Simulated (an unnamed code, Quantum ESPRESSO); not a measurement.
# blue phosphorene, 1 layer, rectangular cell: the energy at a withheld member of a series

How the rows were computed: Quantum ESPRESSO 7.5, PBE, GBRV ultrasoft. Cell and atoms are first relaxed; each strained cell is then held, the other axis too, and the atoms relax in it. A periodic run with 15 Å of vacuum in the starting cell gives the vacuum levels, and bands follow along a path. The series steps strain along the second axis. Energies count from the lowest.

| strain along the second axis | energy (eV) |
| --- | --- |
| -4 % | 0.0783 |
| -3 % | 0.0433 |
| -2 % | 0.0190 |
| -1 % | 0.0047 |
| 0 % | 0.0000 |
| 1 % | 0.0043 |
| 2 % | 0.0171 |
| 4 % | 0.0662 |

One more run was made and is withheld. What is the energy at 3 %?

By hand: The rows at 2 % and 4 % give a slope of (0.0662 − (0.0171))/(4 − (2)) = 0.02455, so a straight line gives 0.0416 eV. A parabola through these and the row at 1 % gives 0.0377 eV.

**The withheld run.** 0.0379 eV. The line misses by +0.0037 and the parabola by −0.0002 eV. The parabola does better.

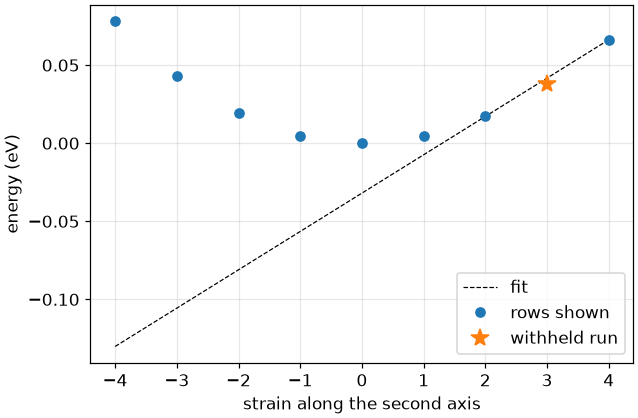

The rows shown, the fit and the withheld run.

Caveats: Semilocal gaps are too small; the 1×1 cell can't ripple over many cells under compression as a free sheet would. No spin-orbit coupling.

Measured cost of this study's runs, whether or not they are used above (PBE, P, 4 atoms), all on 4 MPI ranks of Intel Xeon Platinum 8375C at 2.90GHz (Ice Lake), shared host:

| program | run | k-mesh | cutoff | runs | wall time |
| --- | --- | --- | --- | --- | --- |
| Quantum ESPRESSO's pw.x | relaxation of atoms | 10×6×1 | 50 Ry | 9 | 27 to 92 s each |
| Quantum ESPRESSO's pw.x | SCF | 10×6×1 | 40 Ry | 9 | 15 to 17 s each |
| Quantum ESPRESSO's pp.x | post-processing | – | – | 9 | 1.2 to 1.3 s each |
| Quantum ESPRESSO's pw.x | bands at fixed density | – | 40 Ry | 9 | 34 to 37 s each |

Each time is that of one step. Some steps read the files of earlier runs, which need not all be listed here.
